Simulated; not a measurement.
# I(V) of Cu(111) / 3 layers graphene / Cu(111), part 2 of 2

Wanted: I(V), the biased transmission and the potential profile of Cu(111) / 3 layers graphene / Cu(111).

unnamed code; plane-wave DFT, PBE+D3(BJ), PAW files; relaxation of a short slab with its lowest layers held; PAW set soft_1 (the session's first sound run).

So far. Step 2 (Relaxation of a short slab): The largest force component on a free atom ends at 0.0072 eV/Å, under the tolerance of 0.03, after 11 steps.

### 3. Current against voltage

This step: plane-wave DFT, PBE, PAW files; density and current solved under bias between two reservoirs (Landauer), middle relaxed in a short slab, bulk layers laid on; PAW set soft_1.

System of this step: Cu(111) / 3 layers graphene / Cu(111). The cell holds 33 atoms: 27 Cu and 6 C. Its edges and angles: a = 2.556 Å, b = 2.556 Å, c = 78.701 Å, α = 90.0°, β = 90.0°, γ = 120.0°. It derives from C and Cu. Regions: left lead, 14 atoms (14 Cu); barrier, 6 atoms (6 C); right lead, 13 atoms (13 Cu). Vacuum lies along c.

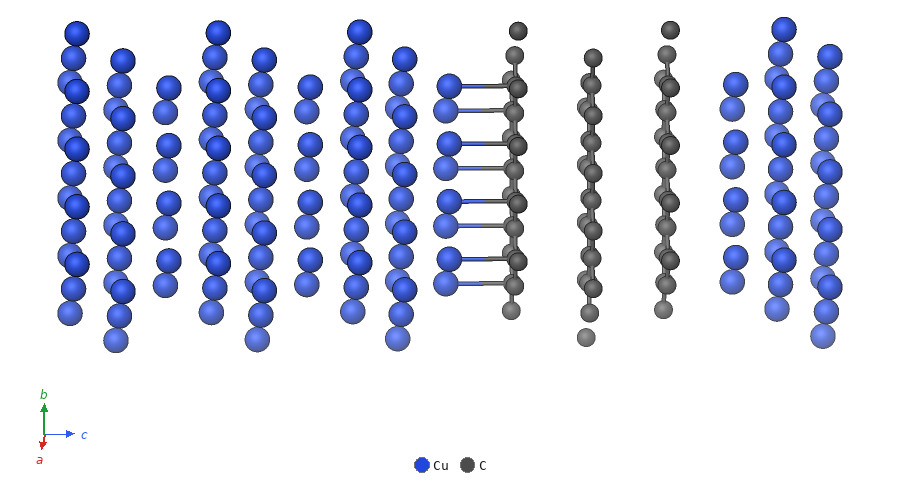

The cell of this step (copper blue, carbon dark grey). Drawn is a stretch of 33 Å of the 65 Å that the atoms span along c, seen along the normal of the bc plane, with neighbouring cells across it. Bonds to atoms that aren't drawn are left out.

The input, input.yaml:

```yaml
crystal:
  lattice:
    - [2.5561627297, 0.0, 0.0]
    - [-1.2780813649, 2.2137018601, 0.0]
    - [0.0, 0.0, 78.7006733955]
  atoms:
    - { symbol: Cu, position: [0.6666666667, 0.3333333333, 0.0889446011] }
    - { symbol: Cu, position: [0.0, 0.0, 0.1154640454] }
    - { symbol: Cu, position: [0.3333333333, 0.6666666667, 0.1419834898] }
    - { symbol: Cu, position: [0.6666666667, 0.3333333333, 0.1685029342] }
    - { symbol: Cu, position: [0.0, 0.0, 0.1950223785] }
    - { symbol: Cu, position: [0.3333333333, 0.6666666667, 0.2215418229] }
    - { symbol: Cu, position: [0.6666666667, 0.3333333333, 0.2480612672] }
    - { symbol: Cu, position: [0.0, 0.0, 0.2745807116] }
    - { symbol: Cu, position: [0.3333333333, 0.6666666667, 0.301100156] }
    - { symbol: Cu, position: [0.6666666667, 0.3333333333, 0.3276196003] }
    - { symbol: Cu, position: [0.0, 0.0, 0.3541390447] }
    - { symbol: Cu, position: [0.3333333333, 0.6666666667, 0.380658489] }
    - { symbol: Cu, position: [0.6666666667, 0.3333333333, 0.4065760315] }
    - { symbol: Cu, position: [0.0, 0.0, 0.4323771026] }
    - { symbol: C, position: [0.0, 0.0, 0.4698159113] }
    - { symbol: C, position: [0.3333333333, 0.6666666667, 0.4698320296] }
    - { symbol: C, position: [0.0, 0.0, 0.5126365812] }
    - { symbol: C, position: [0.6666666667, 0.3333333333, 0.5126369978] }
    - { symbol: C, position: [0.0, 0.0, 0.5554798302] }
    - { symbol: C, position: [0.3333333333, 0.6666666667, 0.555468345] }
    - { symbol: Cu, position: [0.0, 0.0, 0.5935293916] }
    - { symbol: Cu, position: [0.3333333333, 0.6666666667, 0.619341511] }
    - { symbol: Cu, position: [0.6666666667, 0.3333333333, 0.6458609553] }
    - { symbol: Cu, position: [0.0, 0.0, 0.6723803997] }
    - { symbol: Cu, position: [0.3333333333, 0.6666666667, 0.698899844] }
    - { symbol: Cu, position: [0.6666666667, 0.3333333333, 0.7254192884] }
    - { symbol: Cu, position: [0.0, 0.0, 0.7519387328] }
    - { symbol: Cu, position: [0.3333333333, 0.6666666667, 0.7784581771] }
    - { symbol: Cu, position: [0.6666666667, 0.3333333333, 0.8049776215] }
    - { symbol: Cu, position: [0.0, 0.0, 0.8314970658] }
    - { symbol: Cu, position: [0.3333333333, 0.6666666667, 0.8580165102] }
    - { symbol: Cu, position: [0.6666666667, 0.3333333333, 0.8845359546] }
    - { symbol: Cu, position: [0.0, 0.0, 0.9110553989] }
kpoints:
  mp_grid: { grid: [9, 9, 1] }
hamiltonian:
  xc: pbe
  pseudopotentials: { kind: paw, paw: { folder: soft_1 } }
scf:
  occupations: { method: fermi_dirac, width: 0.1 }
  max_iter: 80
output:
  current_voltage:
    leads: [[4, 5], [27, 28]]
    bias: [0.25, 0.5, 1.0]
    kmesh: [24, 24]
    de: 0.036
    electrode_ends: [13, 20]
  write_potential: true
  write_density: true
  volumetric_format: npy
  elf: true
```

Run with:

```sh
dft run input.yaml --threads 4 --pin off --max-ram 15360MiB --backend cpu --events-out ev --progress --plain --runs-dir out
```

Numbers of over 12 decimals in the logs are rounded to 6 here.

What it wrote:

```text
[...]
Crystal: 33 atoms, lattice volume = 445.334 Å³
Basis set: ecut = 420 eV, 8885 PW (Γ)
Bands: 323, of which v1, the nominal top of the filled ones, is band 269 counted from 1 (268 counted from 0)
Symmetry: 6 space group operations
[...]
k-points: 12 of 81 (time reversal used)
[...]
SCF iter   1: F=—  HF=-180413.382354 eV  |F-HF|=—  |Δ(HF+E_count)|=         —  Δρ=2.51e-1  dr2=8.74e2  ethr=3.10e-3  ⟨swp⟩=5.8  Hψ=13719  notcnv=0  defer=32
[...]
SCF iter  17: F=-180383.360884 eV  HF=-180383.360884 eV  |F-HF|=1.75e-8  |Δ(HF+E_count)|=   1.07e-8  Δρ=3.05e-6  dr2=4.15e-8  ethr=1.86e-11  ⟨swp⟩=11.8  Hψ=17678  notcnv=0
SCF 1 converged in 17 iterations: F = -180383.360884 eV  dr2 = 4.15e-8
[...]
bias +0 V, iteration  1: dr2 1.07e-1 eV, mean Fermi level 11.8551 eV
bias +0 V, iteration  2: dr2 1.64e-2 eV, mean Fermi level 11.8551 eV
bias +0 V, iteration  3: dr2 1.50e-3 eV, mean Fermi level 11.8576 eV
bias +0 V, iteration  4: dr2 9.59e-5 eV, mean Fermi level 11.8584 eV
bias +0 V, iteration  5: dr2 1.12e-4 eV, mean Fermi level 11.8597 eV
bias +0 V, iteration  6: dr2 6.77e-6 eV, mean Fermi level 11.8599 eV
bias +0 V, iteration  7: dr2 2.94e-6 eV, mean Fermi level 11.8603 eV
bias +0 V, iteration  8: dr2 4.31e-7 eV, mean Fermi level 11.8603 eV
bias +0 V, iteration  9: dr2 5.75e-8 eV, mean Fermi level 11.8604 eV
bias +0.25 V, iteration  1: dr2 2.92e1 eV, mean Fermi level 11.8552 eV
bias +0.25 V, iteration  2: dr2 7.70e0 eV, mean Fermi level 11.8517 eV
bias +0.25 V, iteration  3: dr2 2.83e-2 eV, mean Fermi level 11.8552 eV
bias +0.25 V, iteration  4: dr2 4.95e-4 eV, mean Fermi level 11.8513 eV
bias +0.25 V, iteration  5: dr2 4.00e-5 eV, mean Fermi level 11.8514 eV
bias +0.25 V, iteration  6: dr2 1.86e-5 eV, mean Fermi level 11.8515 eV
bias +0.25 V, iteration  7: dr2 2.31e-6 eV, mean Fermi level 11.8515 eV
bias +0.25 V, iteration  8: dr2 4.98e-7 eV, mean Fermi level 11.8515 eV
bias +0.25 V, iteration  9: dr2 6.26e-8 eV, mean Fermi level 11.8516 eV
bias +0.5 V, iteration  1: dr2 2.67e-4 eV, mean Fermi level 11.8427 eV
bias +0.5 V, iteration  2: dr2 8.40e-5 eV, mean Fermi level 11.8426 eV
bias +0.5 V, iteration  3: dr2 4.52e-5 eV, mean Fermi level 11.8425 eV
bias +0.5 V, iteration  4: dr2 5.58e-6 eV, mean Fermi level 11.8423 eV
bias +0.5 V, iteration  5: dr2 1.16e-6 eV, mean Fermi level 11.8422 eV
bias +0.5 V, iteration  6: dr2 1.06e-7 eV, mean Fermi level 11.8422 eV
bias +0.5 V, iteration  7: dr2 1.46e-8 eV, mean Fermi level 11.8422 eV
bias +1 V, iteration  1: dr2 4.83e-3 eV, mean Fermi level 11.8245 eV
bias +1 V, iteration  2: dr2 5.80e-4 eV, mean Fermi level 11.8249 eV
bias +1 V, iteration  3: dr2 3.04e-4 eV, mean Fermi level 11.8249 eV
bias +1 V, iteration  4: dr2 1.46e-4 eV, mean Fermi level 11.8248 eV
bias +1 V, iteration  5: dr2 3.70e-5 eV, mean Fermi level 11.8247 eV
bias +1 V, iteration  6: dr2 5.07e-6 eV, mean Fermi level 11.8247 eV
bias +1 V, iteration  7: dr2 5.44e-7 eV, mean Fermi level 11.8246 eV
bias +1 V, iteration  8: dr2 1.39e-7 eV, mean Fermi level 11.8246 eV
bias +1 V, iteration  9: dr2 1.81e-8 eV, mean Fermi level 11.8246 eV
transmission: 324 of 3233 steps passed
transmission: 650 of 3233 steps passed
[...]
transmission: 3355 of 3355 steps passed
[...]
SCF converged after 17 iterations
Free energy (F): -180383.360884 eV
[...]
Internal energy: -180383.128258 eV  (E = F + TS)
E sigma→0 (E₀):  -180383.244571 eV
Entropy (-TS):   -0.232625 eV (-7.049 meV/atom)
Fermi energy:    11.850410 eV
[...]
--- Band table (eV; the first three rows and the last of 12) ---
  k-point 0: bands = [... 265 lower, 10.1002, 10.1720, 10.1720, 10.1777, 10.1777, 10.2077, 10.2077, 10.2224, ... 50 higher]
  k-point 1: bands = [... 265 lower, 10.1526, 10.1811, 10.1867, 10.2180, 10.2314, 10.2653, 10.2738, 10.2908, ... 50 higher]
  k-point 2: bands = [... 265 lower, 10.2406, 10.2514, 10.2725, 10.2809, 10.3552, 10.5390, 10.6853, 10.9465, ... 50 higher]
  k-point 11: bands = [... 265 lower, 15.1015, 15.1266, 15.1276, 15.1431, 15.1438, 15.1853, 15.2080, 15.2269, ... 50 higher]
--- Current–voltage curve ---
  leads      : [4, 5] from 7.00 to 29.96 and [27, 28] from 48.74 to 71.70 Å, reservoirs outside 21.61 and 57.09
  electrodes : end at 34.03 and 46.71 Å
  density    : 345 bands, filled at a thermal energy of 1.000e-1 eV; current at 300 K
  bias (V)   current (A)   every other point   every other energy   edges, levels   drop (V)   electrons moved   misfit (meV)   iterations
        +0      0.0000e0            0.0000e0             0.0000e0        0.0000e0     +0.000            0.00e0           57.2   9
     +0.25     1.7163e-9           1.7025e-9            1.7164e-9      1.1262e-14     +0.249           2.23e-3           57.6   9
      +0.5     3.3791e-9           3.4484e-9            3.3793e-9      4.5116e-16     +0.498           4.92e-3           57.9   7
        +1     7.3495e-9           7.6056e-9            7.3497e-9      2.3794e-14     +0.996           1.13e-2           58.4   9
  At 0 V the conductance is 7.0116e-9 S, 1.2391e11 S/m².
  At 0.25, 0.5, 1 V, more electrons lie in bound states, which couple to no lead and are filled by their side, than have moved since 0 V: before a thin film that holds them the field can be low. See output.current_voltage.electrode_ends.
```

Elapsed: 19 min, on 4 threads of Arm Neoverse V1, shared host; peak memory 4.4 GiB.

This step gave:

```yaml
free_energy: -180383.3609 eV
energy_at_zero_smearing: -180383.2446 eV
fermi_energy: 11.85 eV
conductance_at_0_v: 1.24e11 S/m²
conductance_at_0_v_per_cell: 9.05e-5 G₀
current_at_0p25_v: 1.72e-9 A
voltage_drop_at_0p25_v: 0.2489 V
current_at_0p5_v: 3.38e-9 A
voltage_drop_at_0p5_v: 0.4978 V
current_at_1_v: 7.35e-9 A
voltage_drop_at_1_v: 0.9956 V
cell_area: 5.659 Å²
i_v_at_the_lowest_positive_bias_per_cell: 8.86e-5 G₀
```

Cell area 5.659 Å². Current through one cell, I against bias:

```tsv
bias (V)	current through one cell, I (nA)
0.000	0
0.250	1.72
0.500	3.38
1.000	7.35
```

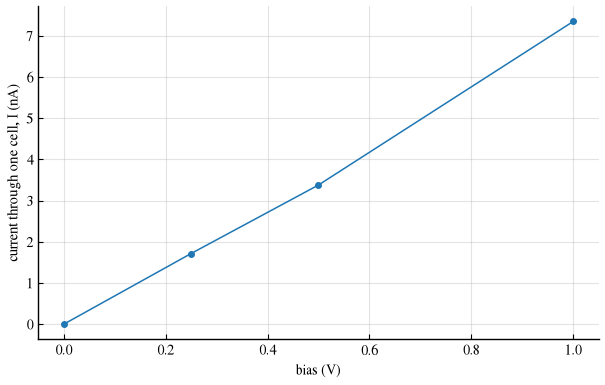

Current through one cell, I against bias.

Curves for up to five of the biases; the window between the two Fermi levels is ±V/2. Transmission per spin, zone mean against energy, zero at the mean Fermi level; read off at these points:

```tsv
energy (eV)	0 V	0.25 V	0.5 V	1 V
-0.75	-	-	-	8.5e-5
-0.50	-	-	8.3e-5	8.2e-5
-0.25	8.5e-5	8.3e-5	8.3e-5	7.7e-5
0.00	9.0e-5	8.9e-5	8.4e-5	8.0e-5
0.25	1.1e-4	1.1e-4	1.0e-4	1.0e-4
0.50	-	-	2.0e-4	1.7e-4
0.75	-	-	-	3.7e-4
```

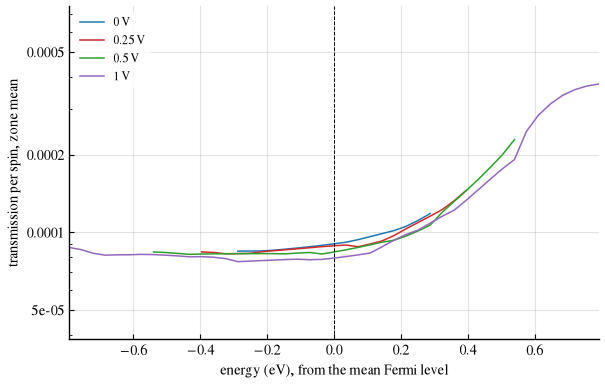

Transmission per spin, zone mean against energy.

The open channels of the leads at 0 V, zone mean by energy, zero at the Fermi level:

```tsv
energy (eV)	channels left	channels right
-0.288	0.797	0.797
-0.252	0.797	0.797
-0.216	0.797	0.797
-0.180	0.786	0.786
-0.144	0.786	0.786
-0.108	0.786	0.786
-0.072	0.786	0.786
-0.036	0.786	0.786
0.000	0.786	0.786
0.036	0.786	0.786
0.072	0.807	0.807
0.108	0.807	0.807
0.144	0.807	0.807
0.180	0.807	0.807
0.216	0.786	0.786
0.252	0.807	0.807
0.288	0.807	0.807
```

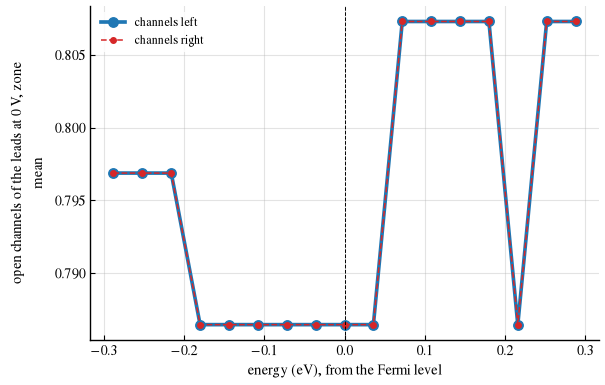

Open channels of the leads at 0 V, zone mean against energy.

The Hartree potential energy less that at 0 V, planar mean by z:

```tsv
z (Å)	0.25 V (eV)	0.5 V (eV)	1 V (eV)
0	-0.0095	-0.0193	-0.0413
10	0.116	0.231	0.464
20	0.115	0.231	0.462
30	0.116	0.232	0.464
40	0.0724	0.157	0.338
50	-0.133	-0.267	-0.534
60	-0.132	-0.265	-0.529
70	-0.133	-0.267	-0.535
```

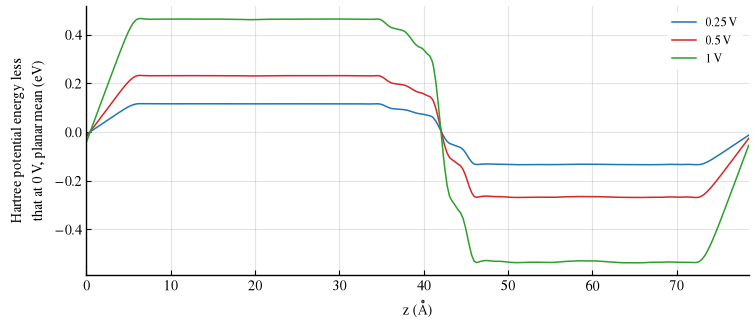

Hartree potential energy less that at 0 V, planar mean, plotted against z.

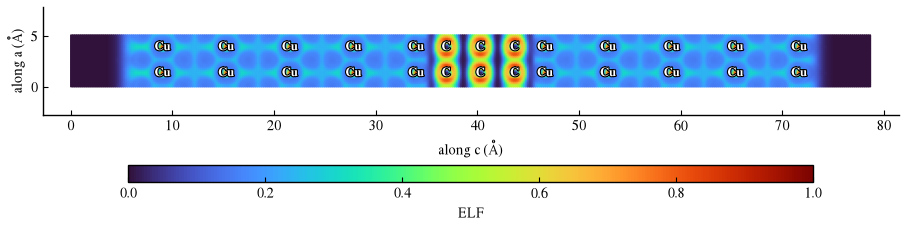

ELF in the ca plane at fractional y = 0.000, with atoms of Cu and C within 0.2 Å of it. It is the smooth field of the valence electrons, not physical close to the nuclei. The map starts off the cell's origin, so that atoms lie inside it.

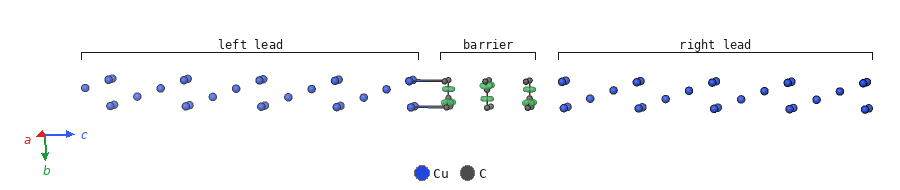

Surface of ELF = 0.85. Bonds to atoms that aren't drawn are left out.

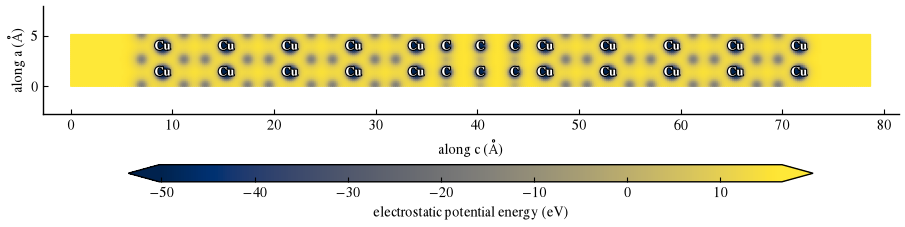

Electrostatic potential energy in the ca plane at fractional y = 0.000, with atoms of Cu and C within 0.2 Å of it. With pseudopotentials it is smooth inside the atoms' cores, unlike the true potential. The map starts off the cell's origin, so that atoms lie inside it.

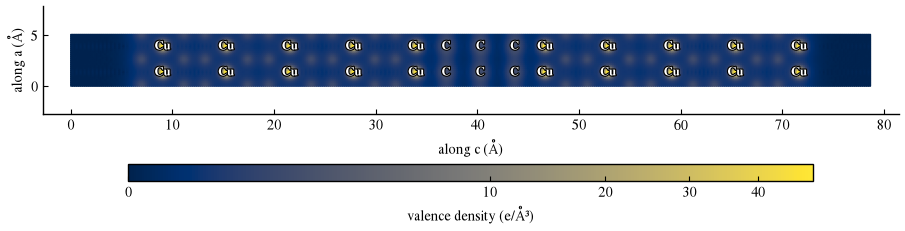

Valence density in the ca plane at fractional y = 0.000, with atoms of Cu and C within 0.2 Å of it. It is the smooth field of the valence electrons, not physical close to the nuclei. The map starts off the cell's origin, so that atoms lie inside it. The colour scale is stretched toward low values.

The biased cycles converged, and the potential of a lead differs from one period to the next by at most 58 meV, more than the few hundredths of an eV wanted.

By hand: at 1 V the transmission averages 9.3e-5 per spin between −V/2 and V/2, so I ≈ G0 T V = 7.748×10⁻⁵ S × 9.3e-5 × 1 V = 7.2e-9 A, against 7.3e-9 A from the program's sum.

### 4. Slope of the curve

This step: plane-wave DFT, PBE, PAW files; density and current solved under bias between two reservoirs (Landauer), differences of the sweep; PAW set soft_1.

dI/dV by differences against bias:

```tsv
bias (V)	dI/dV by differences (G0 a cell)
0.125	8.9e-5
0.375	8.6e-5
0.750	1.0e-4
```

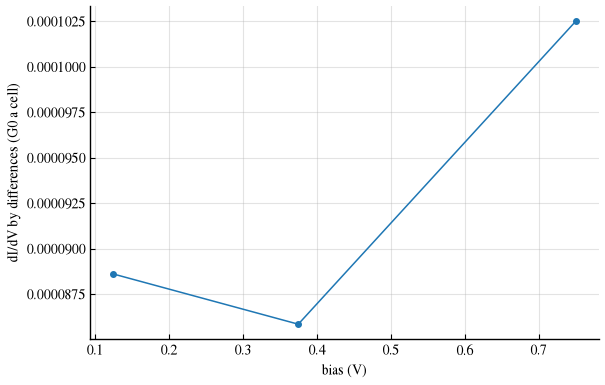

dI/dV by differences against bias.

### 5. Results

```
conductance at 0 V        : 1.2e11 S/m²
current density at 0.25 V : 3.03e10 A/m²
current density at 0.5 V  : 5.97e10 A/m²
current density at 1 V    : 1.30e11 A/m²
voltage drop at 1 V       : 0.996 V
```

In words: The junction passes 1.3e11 A/m² at 1 V and has a conductance of 1.2e11 S/m² at 0 V. With 9.0e-5 G0 per surface cell the junction is in the tunnelling regime. 99.6 % of the bias falls between the cuts in the two leads at 1 V, the rest at the reservoirs. I/V changes by a factor of 1.1 from 0.25 to 1 V: the curve is close to ohmic. At 0.25 V, 0.5 V and 1 V over twice as many electrons sit in bound states, filled by the side they lie on, as have moved at the junction, so that rule weighs in the charge and the field there. The leads' potential fails to repeat by up to 58 meV, more than the few hundredths of an eV wanted. On every other k-point the current differs by up to 3.5 % (at 1 V), a sign, though no proof, that the mesh serves. Near the Fermi level graphene has states only about the K points; elsewhere in the zone it is a barrier, so the current depends on which wavevectors the leads offer. The graphene is strained by 3.9 % in plane.

[Logs are printed without paths, hosts, clocks, repeated set-up lines and the standing remarks that a program may print on its own settings, such as how far it seeks lower states.]

[Hosts, paths, dates, database ids (printed as entryN), source tags and the programs' standing remarks are cut or masked in the printed files.]
